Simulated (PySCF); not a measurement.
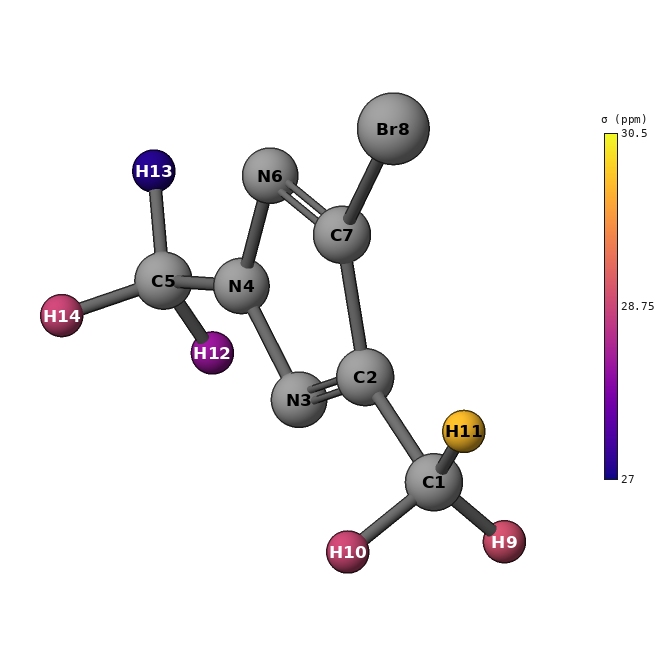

Atoms are coloured by their isotropic NMR shieldings (H only, the others grey). Geometry: a frame of a GFN2-xTB molecular-dynamics simulation, not a minimum. Level of theory: GIAO PBE0/pcSseg-1 NMR shielding, non-relativistic, gas phase (PySCF 2.14.0).

Give the isotropic NMR shieldings of the H atoms atom by atom.

| atom | σ (ppm) |
| --- | --- |
| H9 | 28.88 |
| H10 | 28.78 |
| H11 | 30.01 |
| H12 | 28.17 |
| H13 | 27.15 |
| H14 | 28.75 |

The PBE0/pcSseg-1 NMR shielding run behind this (14 atoms in its input) took 67 s of wall time on one thread (processor not recorded).
